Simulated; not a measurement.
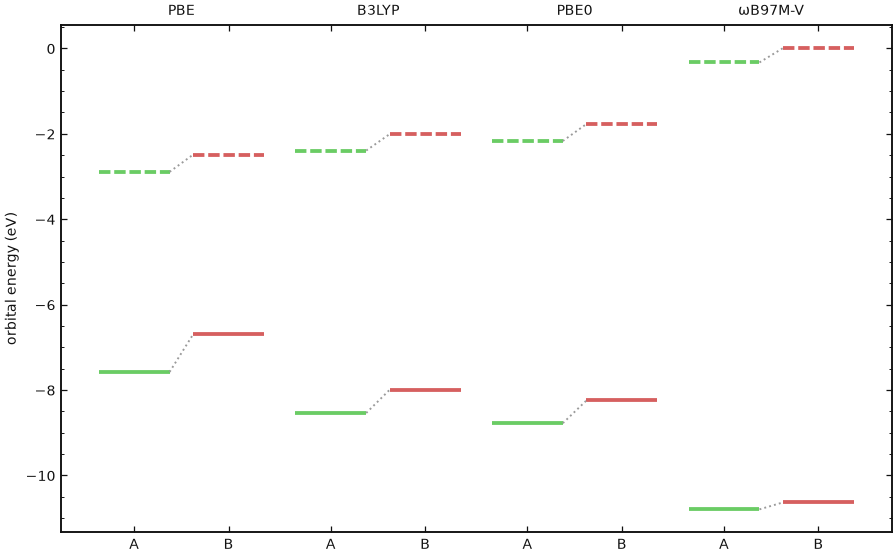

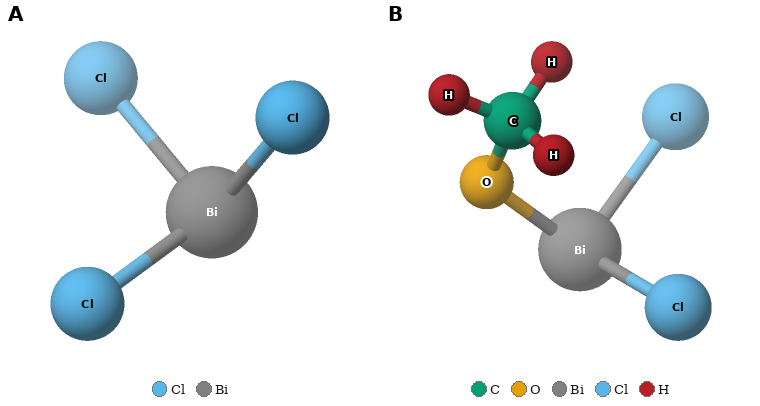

One change: A, BiCl₃ (SMILES [Cl][Bi]([Cl])[Cl]), becomes B, CH₃BiCl₂O (SMILES C[O][Bi]([Cl])[Cl]). Cl on Bi is replaced by CH₃O (bound through O). HOMO (solid) and LUMO (dashed) computed in def2-TZVPP at PBE0-D4/def2-TZVP geometries, both minima by their frequencies, gas phase. Empty levels above zero depend strongly on the basis.

What does the change do to HOMO and LUMO?

Answer. PBE: the HOMO rises by 0.88 eV, the LUMO rises by 0.41 eV, and the separation goes from 4.69 to 4.21 eV. B3LYP: the HOMO rises by 0.55 eV, the LUMO rises by 0.39 eV, and the separation goes from 6.15 to 5.99 eV. PBE0: the HOMO rises by 0.53 eV, the LUMO rises by 0.40 eV, and the separation goes from 6.61 to 6.47 eV. ωB97M-V: the HOMO rises by 0.16 eV, the LUMO rises by 0.34 eV, and the separation goes from 10.47 to 10.64 eV.

Do the functionals agree on the effect?

Answer. They agree on the direction for both levels; the HOMO shift lies between 0.16 and 0.88 eV and the LUMO shift between 0.34 and 0.41 eV, while the separations themselves differ by up to 6.4 eV between functionals.

Note: core potentials past krypton; spin-orbit coupling is left out, and with Bi it can shift these values; one conformer of each flexible molecule.
